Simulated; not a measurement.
```sh
dft run in.yaml --threads 2 --pin off --events-out ev --progress --plain --max-ram 4352MiB
```

```yaml
crystal:
  periodic: [false, false, false]
  atoms:
    - {symbol: Cl, position_ang: [1.335114, 0.476552, -1.901648]}
    - {symbol: Si, position_ang: [-0.576038, -0.868079, 0.344866]}
    - {symbol: C, position_ang: [0.418473, 0.122597, -0.615041]}
    - {symbol: Br, position_ang: [-1.177539, 0.268941, 2.171832]}
basis:
  gaussian: {orbitals: def2-TZVPP}
hamiltonian: {xc: {name: B3LYP}, dispersion: d4}
```

What structure does this define?

Formula CBrClSi. This geometry has Cs symmetry. All atoms lie on one plane. Coordination: 1 Si bent; 1 C bent.

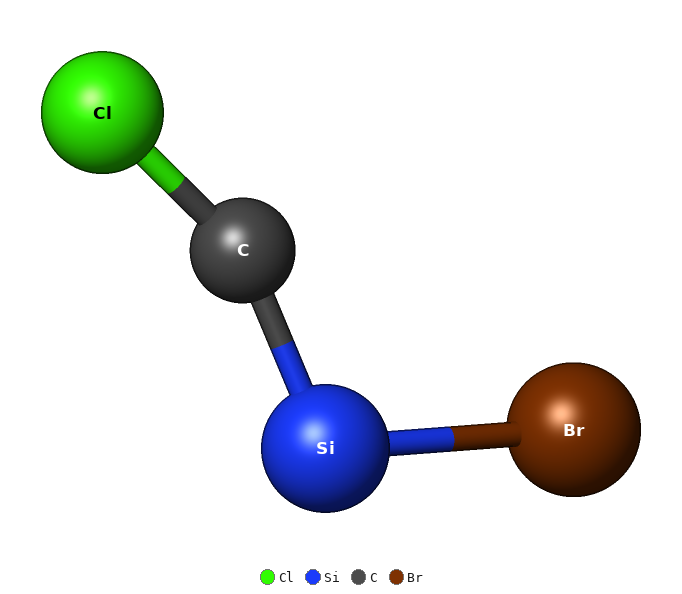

The B3LYP-D4/def2-TZVPP run behind this (4 atoms in its input) needed 3.3 s of wall time on 2 threads of Arm Neoverse V1. The host was shared, and the program was a development build.
